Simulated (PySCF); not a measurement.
## C₄HF₃N₂OS: NMR shielding calculation

The run: NMR shielding calculation of C₄HF₃N₂OS. Method and program: GIAO OLYP/pcSseg-1 NMR shielding, non-relativistic, gas phase (PySCF 2.14.0).

The geometry comes from this level: GFN2-xTB. It belongs to a series of runs on one base structure; here: OLYP/pcSseg-1; grid level 1. Figures and captions count atoms from 1; the log counts them from 0 in places.

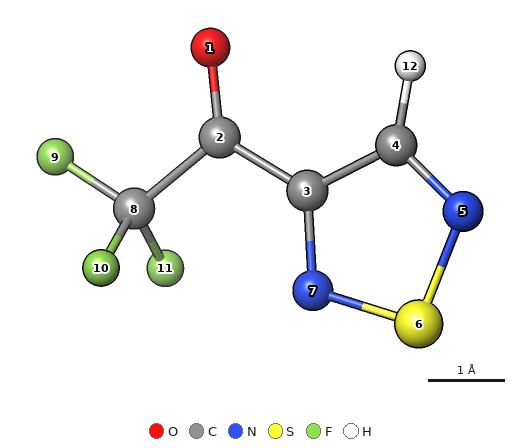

*The input geometry (ball-and-stick view, seen at a tilt; atoms are numbered from 1 in the order of the input).*

## The input
```
{"job": {"kind": "nmr", "xc": "OLYP", "basis": "pcSseg-1", "pop": true, "grid": 1}, "charge": 0, "multiplicity": 1}
O     -1.097813     1.752006     0.325381
C     -0.778558     0.607885     0.142889
C      0.582618     0.126713    -0.031553
C      1.755147     0.928990    -0.013172
N      2.843970     0.230000    -0.197152
S      2.445357    -1.335584    -0.383131
N      0.867414    -1.156480    -0.232511
C     -1.850070    -0.519675     0.074326
F     -3.080315    -0.036427     0.239839
F     -1.652688    -1.441997     1.025373
F     -1.824150    -1.148376    -1.108072
H      1.790286     1.992260     0.131755
```

The first line tells a small driver script what to run in PySCF; the rest is the geometry in Å.

Run as:
```bash
OMP_NUM_THREADS=1 python <driver script> task.json out
```

## What the program printed
```
final grid: 60832 points
cycle   1  E = -1034.9394527441  dE =  2.252e+00  |g| = 1.269e+00  |ddm| = 3.866e+00
cycle   2  E = -1031.6713726565  dE =  3.268e+00  |g| = 3.436e+00  |ddm| = 4.191e+00
cycle   3  E = -1034.7299950160  dE = -3.059e+00  |g| = 1.383e+00  |ddm| = 3.859e+00
cycle   4  E = -1035.2081951065  dE = -4.782e-01  |g| = 2.730e-01  |ddm| = 1.165e+00
cycle   5  E = -1035.2018624518  dE =  6.333e-03  |g| = 3.239e-01  |ddm| = 4.629e-01
cycle   6  E = -1035.2255156545  dE = -2.365e-02  |g| = 8.707e-02  |ddm| = 3.400e-01
cycle   7  E = -1035.2269476468  dE = -1.432e-03  |g| = 4.522e-02  |ddm| = 1.158e-01
cycle   8  E = -1035.2272791387  dE = -3.315e-04  |g| = 2.341e-02  |ddm| = 4.819e-02
cycle   9  E = -1035.2274036340  dE = -1.245e-04  |g| = 6.883e-03  |ddm| = 2.541e-02
cycle  10  E = -1035.2274142028  dE = -1.057e-05  |g| = 1.771e-03  |ddm| = 7.610e-03
cycle  11  E = -1035.2274148782  dE = -6.754e-07  |g| = 4.413e-04  |ddm| = 1.986e-03
cycle  12  E = -1035.2274149249  dE = -4.662e-08  |g| = 1.381e-04  |ddm| = 5.724e-04
cycle  13  E = -1035.2274149284  dE = -3.545e-09  |g| = 3.708e-05  |ddm| = 1.525e-04
cycle  14  E = -1035.2274149286  dE = -1.908e-10  |g| = 1.872e-05  |ddm| = 3.851e-05
converged SCF energy = -1035.2274149286

GIAO shielding tensors (ppm)
atom      isotropic    diamagn.    paramagn.     s11        s22        s33       span
  0 O     -266.579     399.156    -665.736   -789.986   -371.212    361.460   1151.445
  1 C       10.685     246.432    -235.747    -78.851     30.295     80.611    159.461
  2 C       31.928     257.663    -225.736    -18.074     16.694     97.162    115.236
  3 C       34.030     250.350    -216.319    -40.658     16.900    125.849    166.507
  4 N     -117.225     330.393    -447.618   -378.609   -170.194    197.127    575.736
  5 S       -4.810    1059.260   -1064.071   -120.951     33.304     73.216    194.167
  6 N     -130.228     326.648    -456.876   -438.485   -168.609    216.410    654.895
  7 C       56.544     245.532    -188.987     38.556     52.535     78.542     39.986
  8 F      261.106     467.745    -206.639    186.155    263.093    334.069    147.914
  9 F      237.957     474.015    -236.058    160.139    238.722    315.009    154.871
 10 F      237.958     473.999    -236.042    160.101    238.809    314.962    154.861
 11 H       22.459      30.782      -8.324     19.302     22.697     25.377      6.075
```

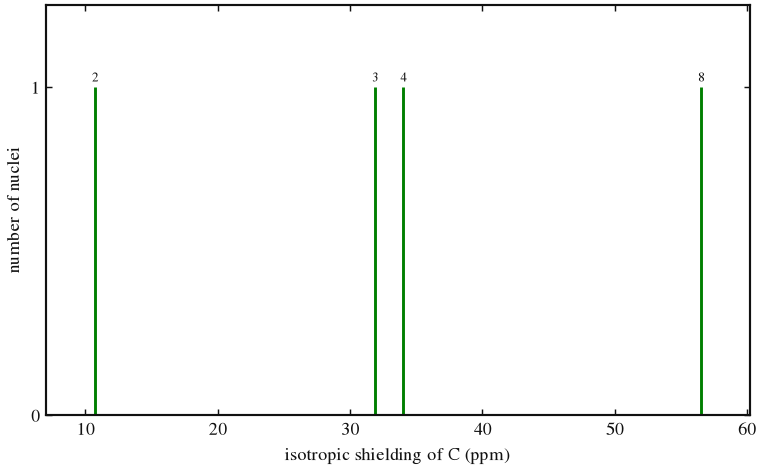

*Isotropic shieldings of the carbon nuclei in this fixed geometry, labelled by atom number; shielding grows to the right, so chemical shift grows to the left.*

The least shielded is C2 (10.7 ppm), the most shielded C8 (56.5 ppm).

## Key numbers

```csv
quantity,value
outcome,converged
total energy,−1035.227415 hartree
HOMO,−6.85 eV
LUMO,−3.76 eV
dipole moment,2.43 D
"isotropic shielding, O",−266.6 ppm
"isotropic shielding, C",10.7 to 56.5 ppm
"isotropic shielding, N",−130.2 to −117.2 ppm
"isotropic shielding, S",−4.8 ppm
"isotropic shielding, F",238.0 to 261.1 ppm
hardware,"1 CPU thread, shared host"
wall time,37 s
peak memory,0.76 GiB
```

## Remarks

Settings chosen away from the usual ones: OLYP/pcSseg-1; grid level 1.

Hardware: one thread of Arm Neoverse V1. The machine was shared with other jobs.
